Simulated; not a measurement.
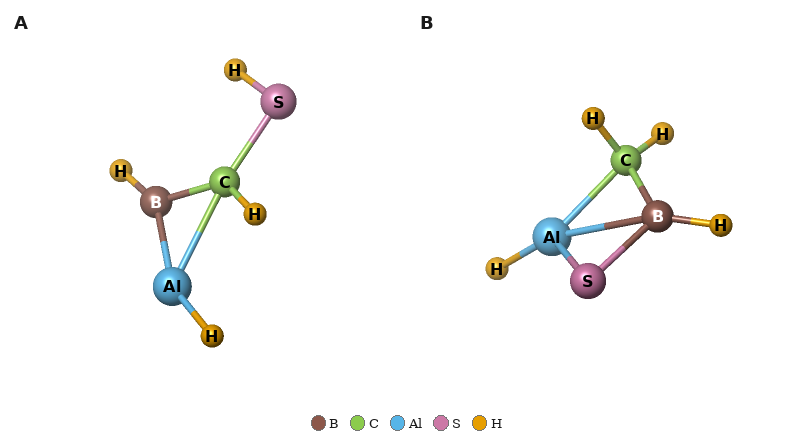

2 stationary structures of one formula. Geometries: PBE0-D4/def2-TZVP. Electronic energies: r2SCAN-D4/def2-TZVPP, without zero-point energy. No frequency run is at hand to confirm each as a minimum. Each is one conformer, not always the lowest.

Question: Rank them by energy, lowest first.

Answer: B is lowest (C1); A lies 3.407 eV above it (Cs).

Give E(B) − E(A) in eV at these levels too: ωB97M-V/def2-TZVPP; PBE0-D4/def2-TZVP; r2SCAN-D4/def2-TZVPP; PBE-D4/def2-TZVPP; B3LYP-D4/def2-TZVPP; PBE0-D4/def2-TZVPP; RHF-CCSD(T) (frozen core)/def2-TZVPP.

```
                               level  E(B) − E(A) (eV)
                  ωB97M-V/def2-TZVPP            −3.489
                   PBE0-D4/def2-TZVP            −3.430
                r2SCAN-D4/def2-TZVPP            −3.407
                   PBE-D4/def2-TZVPP            −3.188
                 B3LYP-D4/def2-TZVPP            −3.349
                  PBE0-D4/def2-TZVPP            −3.423
RHF-CCSD(T) (frozen core)/def2-TZVPP            −3.431
```

Run times: 14 timed runs behind this (inputs of 8 atoms) needed 2.8 to 60 s of wall time each (median 6.8 s), on 2 threads of Arm Neoverse V1. The hosts were shared with other jobs. The program was a development build.
